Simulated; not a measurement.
# CN (SMILES [C]#N) at UCCSD/3-21G

What is the electronic atomisation energy of CN at UCCSD/3-21G? 

Program for the calculation: unnamed code.

### 1 The system as given

CN has 2 atoms, charge 0, and is taken as a doublet. SMILES: `[C]#N`. Geometry: relaxed at PBE0-D4/def2-TZVP.

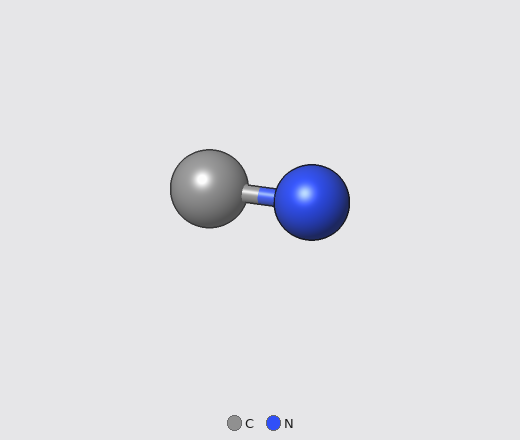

The structure, seen from a chosen angle (carbon grey, nitrogen blue).

### 2 The energy at UCCSD/3-21G

Input file job.yaml:

```yaml
crystal:
  periodic: [false, false, false]
  atoms:
    - {symbol: C, position_ang: [0.495600, -0.160400, 0.255200]}
    - {symbol: "N", position_ang: [-0.495600, 0.160400, -0.255200]}
basis:
  gaussian:
    orbitals: 3-21G.json
magnetization:
  spin_polarized: true
  initial_magnetization: 1
correlation:
  method: ccsd
  frozen_orbitals: {C: 1, "N": 1}
accuracy: high
scf:
  omitted_lower_state_checks: [cluster_reference, increment]
```

The basis set 3-21G is read from a file made from the Basis Set Exchange's data (not shown).

Run with:

```console
$ dft run job.yaml --threads 1 --pin off --max-ram 2610MiB --events-out events.jsonl --progress --plain --runs-dir runs
```

The program printed:

```text
Warning: RAYON_NUM_THREADS=1 ignored (pool sized by the plan → 1); use --threads N
[... 16 lines left out ...]
2 core orbitals not correlated: weight in the atoms' cores, before any rotation towards them, 1.000 or more for the frozen orbitals, at most 0.000 for the correlated occupied ones
[... 29 lines left out ...]
Total energy: -2500.06907120 eV, -91.8758437589 hartree
Checks for a lower state left out: cluster_reference, increment
```

It took 0.52 s on 1 thread of Intel Xeon Platinum 8375C at 2.90GHz (Ice Lake), shared host.

### 3 The C atom, same level

Input file in.yaml:

```yaml
crystal:
  periodic: [false, false, false]
  atoms:
    - {symbol: C, position_ang: [0.000000, 0.000000, 0.000000]}
basis:
  gaussian:
    orbitals: 3-21G.json
scf:
  omitted_lower_state_checks: [cluster_reference, increment]
accuracy: high
correlation:
  method: ccsd
  frozen_orbitals: {C: 1}
magnetization:
  spin_polarized: true
  initial_magnetization: 2
```

The basis set 3-21G is read from a file made from the Basis Set Exchange's data (not shown).

Run with:

```console
$ dft run in.yaml --threads 1 --pin off --max-ram 2610MiB --events-out events.jsonl --progress --plain --runs-dir runs
```

The program printed:

```text
Warning: RAYON_NUM_THREADS=1 ignored (pool sized by the plan → 1); use --threads N
[... 13 lines left out ...]
1 core orbitals not correlated: weight in the atoms' cores, before any rotation towards them, 1.000 or more for the frozen orbitals, at most 0.000 for the correlated occupied ones
[... 15 lines left out ...]
Total energy: -1020.89369838 eV, -37.5171514290 hartree
Checks for a lower state left out: cluster_reference, increment
```

Run time: 0.14 s. Hardware: 1 thread of Intel Xeon Platinum 8375C at 2.90GHz (Ice Lake), shared host.

### 4 The N atom at the same level

Input file job.yaml:

```yaml
crystal:
  periodic: [false, false, false]
  atoms:
    - {symbol: N, position_ang: [0.000000, 0.000000, 0.000000]}
basis:
  gaussian:
    orbitals: 3-21G.json
magnetization:
  spin_polarized: true
  initial_magnetization: 3
correlation:
  method: ccsd
  frozen_orbitals: {"N": 1}
accuracy: high
scf:
  omitted_lower_state_checks: [cluster_reference, increment]
```

The basis set 3-21G is read from a file made from the Basis Set Exchange's data (not shown).

Run with:

```console
$ dft run job.yaml --threads 1 --pin off --max-ram 2610MiB --events-out events.jsonl --progress --plain --runs-dir runs
```

The program printed, shortened:

```text
Warning: RAYON_NUM_THREADS=1 ignored (pool sized by the plan → 1); use --threads N
Functional definition: HF
  name "HF"
[...]
42 factors; integrals over basis functions are off by at most 1.2e-8 eV
[...]
mean field -1472.28267610 eV, -54.1053903978 hartree, gradient 2.8e-8 eV, S^2 3.751604; 0 other end points of the search recorded, 0 dependent functions left out
1 core orbitals not correlated: weight in the atoms' cores, before any rotation towards them, 1.000 or more for the frozen orbitals, at most 0.000 for the correlated occupied ones
reference -1472.28267610 eV, -54.1053903978 hartree; 4, 1 occupied and 4, 7 virtual orbitals, 42 factors
second order -0.71498137 eV of doubles, -0.00000000 eV of singles
cycle   1  -0.83110039 eV  change   -1.2e-1 eV  update   1.4e-2
[...]
cycle  12  -0.86086069 eV  change  -1.0e-10 eV  update  1.0e-10
Total energy: -1473.14353680 eV, -54.1370264447 hartree
Checks for a lower state left out: cluster_reference, increment
```

It took 0.14 s on 1 thread of Intel Xeon Platinum 8375C at 2.90GHz (Ice Lake), shared host.

### 5 Summary of results

At UCCSD/3-21G, 2 core orbitals frozen:

```
                                             quantity         value
                               molecule: total energy  -91.87584 Eh
molecule: correlation energy (2 core orbitals frozen)    -191.7 mEh
                                       molecule: ⟨S²⟩         1.175
                              molecule: T1 diagnostic         0.092
                                 C atom: total energy  -37.51715 Eh
   C atom: correlation energy (1 core orbital frozen)     -36.1 mEh
                                         C atom: ⟨S²⟩         2.001
                                C atom: T1 diagnostic         0.002
                                 N atom: total energy  -54.13703 Eh
   N atom: correlation energy (1 core orbital frozen)     -31.6 mEh
                                         N atom: ⟨S²⟩         3.752
                                N atom: T1 diagnostic         0.001
                        electronic atomisation energy      6.032 eV
```

**Reading.** Taking the molecule apart into free atoms costs 6.03 eV (139 kcal/mol), before zero-point energy and without spin-orbit coupling. ⟨S²⟩ (molecule) is 1.18 where a pure doublet has 0.75: the reference is spin-contaminated. The T1 diagnostic (molecule) of 0.092 is above the customary mark of 0.045, so a single reference may not serve.
